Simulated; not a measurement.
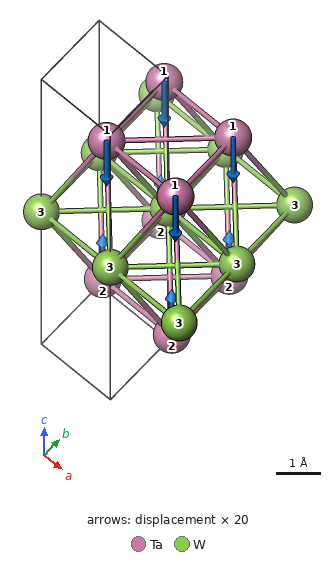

A relaxation of solid Ta₂W (a generated structure, set up in P-3m1) (coarse preliminary run). The starting structure is drawn; blue arrows show the displacements (the part carried along by the change of the cell is left out), 20 times their true length.

A ball-and-stick model of the cell of the calculation, repeated 2 × 2 × 1 with one cell outlined, seen from a free direction.

These are results of DFT PBE, scalar-relativistic, plane waves, PAW, not measurements.

Input file:
```yaml
crystal:
  lattice:
    - [2.88325323, 0.0, 0.0]
    - [-1.44162661, 2.49697054, 0.0]
    - [0.0, 0.0, 7.06249921]
  atoms:
    - { symbol: Ta, position: [0.66666667, 0.33333333, 0.83333333] }
    - { symbol: Ta, position: [0.33333333, 0.66666667, 0.16666667] }
    - { symbol: W, position: [0.0, 0.0, 0.5] }
basis:
  ecutwfc: 420
kpoints:
  mp_grid: { grid: [6, 6, 4] }
hamiltonian:
  xc: pbe
scf:
  occupations: { method: gaussian, width: 0.1 }
  lower_state_search: "off"
output:
  forces: true
  stress: true
  eigenvalues: true
relax:
  adjacent_minimum: "off"
  f_tol: 0.04
  max_steps: 70
  cell: { stress_tol: 0.4 }
```

Launched with:
```bash
dft run input.yaml --threads 1 --pin off --max-ram 2560MiB --backend cpu --events-out ev --progress --plain --runs-dir out
```

Question: Atoms of which element are displaced furthest, and by how much?

Answer: Tantalum: up to 0.061 Å, against 0.000 Å for tungsten.

Question: Describe the change and its energy.

Answer: The largest moves relative to the cell, 0.061 Å, are those of Ta1 and Ta2. Ta2 goes along +c. W stays in place. The volume changes by +6.0 %, with a = b 2.883 → 3.097 Å (+7.4 %), c 7.062 → 6.489 Å (−8.1 %). Some distances before and after: W3–W3 2.883 → 3.097 Å, Ta1–Ta1 2.883 → 3.097 Å, Ta1–W3 2.883 → 2.759 Å, Ta1–Ta2 2.883 → 2.902 Å. The space group stays P-3m1 (No. 164). The energy falls by 110 meV per atom in 9 accepted moves (12 points after the start). The largest force component goes from 0.42 to 0.0084 eV/Å. The pressure goes from 14.01 to −0.03 GPa. The line search rejected the trial steps at points 1, 9 of the run, counted from 0. The SCF was repeated once at an unchanged geometry on a basis and grid sized afresh for the cell, which shifted the energy by 1.0 meV per atom at most.

The PBE cell relaxation behind this (3 atoms in its input) took 28 s on one thread of Intel Xeon at 2.7 GHz, with a peak memory of 0.37 GiB. The host was shared, so the time is rough. The program was a development build.
